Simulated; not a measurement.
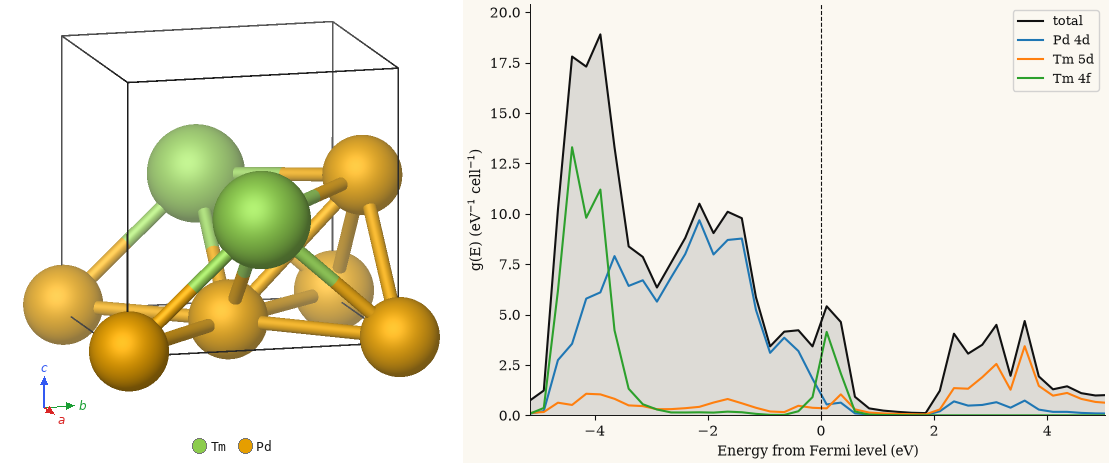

Density of states, beside the structure. Energies are counted from the Fermi level. The partial curves are projected on Löwdin-orthogonalised atomic shells.

Calculation on TmPd3 (defect cell), 4 atoms in the cell.

Level of theory: DFT with PBE, PAW plane waves, Ueff = 6.13 eV on Tm f, no spin polarisation, 5×5×5 k mesh, 420 eV cutoff.

> Metal or insulator, and how many states lie at the Fermi level?

It is a metal. The density of states at the Fermi level is about 4.4 per eV and cell (mean within 0.25 eV), or 1.1 per atom.

> Where is the tallest peak in the window, and which states make it?

The tallest peak in the window is at −3.9 eV; by projected weight it is Tm 4f (60 %) and Pd 4d (35 %).

> Where is the centre of the Pd 4d band?

Over the range shown, the centre of the Pd 4d weight lies 2.2 eV below the Fermi level, and the shell is essentially full.

> Which states dominate at the Fermi level?

By projected weight, the states within 0.3 eV of the Fermi level are Tm 4f (60 %) and Pd 4d (25 %).

The open f shell carries no moment in this run, so this isn't likely the ground state. This magnetic state lies 434 meV an atom above the lowest one found. The atoms aren't at rest in this cell (largest force 1.5 eV/Å), so the relaxed material can differ. Spin-orbit coupling is left out, which matters for Tm.

Run time: the run behind this (4 atoms in its input) took 71 s (wall time) on one thread (processor not recorded). The program was a development build.
